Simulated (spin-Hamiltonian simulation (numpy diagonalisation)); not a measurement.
# Simulated EPR of Mo⁵⁺

This powder spectrum is simulated, not measured: a spin Hamiltonian for Mo⁵⁺ with chosen parameters was diagonalised for many field directions at 9.4 GHz.

| parameter | value |
| --- | --- |
| electron spin S | 1/2 |
| g along x, y, z | 1.9344, 1.9441, 1.9548 |
| A(⁹⁵Mo) along x, y, z (MHz) | 68.5, 68.5, 234 |
| isotopes | natural |
| neighbouring atoms | 4 × B, 10.1 MHz (isotropic) and a dipolar part of 0.860 MHz to ¹¹B |
| microwave frequency (GHz) | 9.4 |
| line width, peak to peak (mT) | 0.4 |

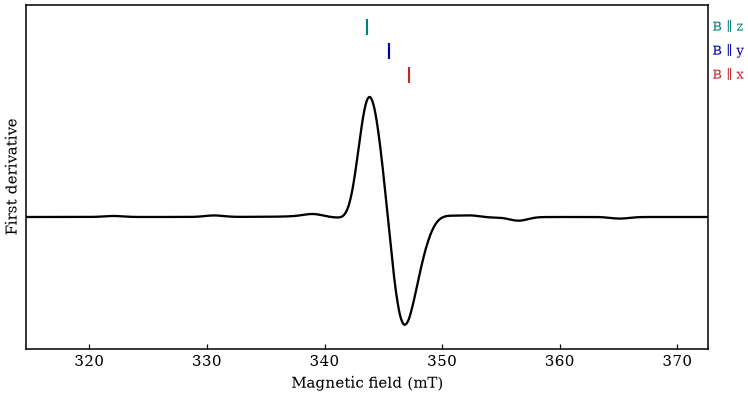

The marks above the curve show where single crystallites absorb with the field along the named axis, hyperfine splitting left out, without the splitting by neighbouring nuclei. By hν = g μ_B B the g values put the signals for fields along x, y and z at 347.2, 345.5 and 343.6 mT, before nuclei split or broaden them. A quarter of molybdenum atoms have a nuclear spin (⁹⁵Mo and ⁹⁷Mo, both 5/2), and the splitting of up to 8.6 mT a step puts their lines on both sides of the strong signal of the rest.
